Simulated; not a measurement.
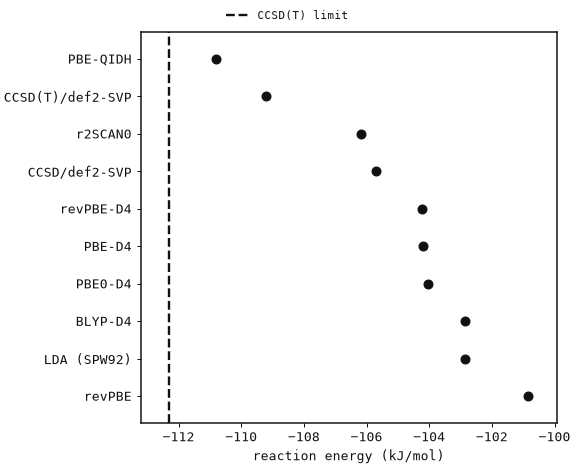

Electronic reaction energy of CH₆B₂O (CBBO) + H₂Te ([TeH2]) → CH₅BTe (CB[TeH]) + BH₃O (BO) (SMILES in brackets) at several levels (functionals in def2-TZVPP unless a basis is named), isolated molecules at PBE0-D4 triple-zeta geometries, minima by their frequencies, no zero-point or thermal terms. The line is frozen-core CCSD(T) at the basis limit (MP2 extrapolated from triple and quadruple zeta, plus CCSD(T) less MP2 in a smaller set). PBE-QIDH holds a correlation term that converges slowly with the basis, so part of the distance to the limit is basis error. No dispersion term is added to PBE-QIDH, r2SCAN0 and revPBE. The distance of CCSD(T)/def2-SVP and CCSD/def2-SVP to the limit includes basis error. Core potentials past Kr.

What range do the values span, the line included?

Answer. From −112.3 kJ/mol (CCSD(T) limit) to −100.8 kJ/mol (revPBE).

Give the values.

Answer.
```csv
level,kJ/mol,less CCSD(T) limit
PBE-QIDH,−110.8,1.5
CCSD(T)/def2-SVP,−109.2,3.1
r2SCAN0,−106.2,6.1
CCSD/def2-SVP,−105.7,6.6
revPBE-D4,−104.2,8.1
PBE-D4,−104.2,8.1
PBE0-D4,−104.0,8.3
BLYP-D4,−102.9,9.4
LDA (SPW92),−102.8,9.5
revPBE,−100.8,11.5
CCSD(T) limit,−112.3,0.0
```

Known limits of this run: outer-core shells are correlated without core-valence functions, which makes the correlated values less sure; spin-orbit coupling is left out, and with Te it can shift these values; one conformer of each flexible molecule.
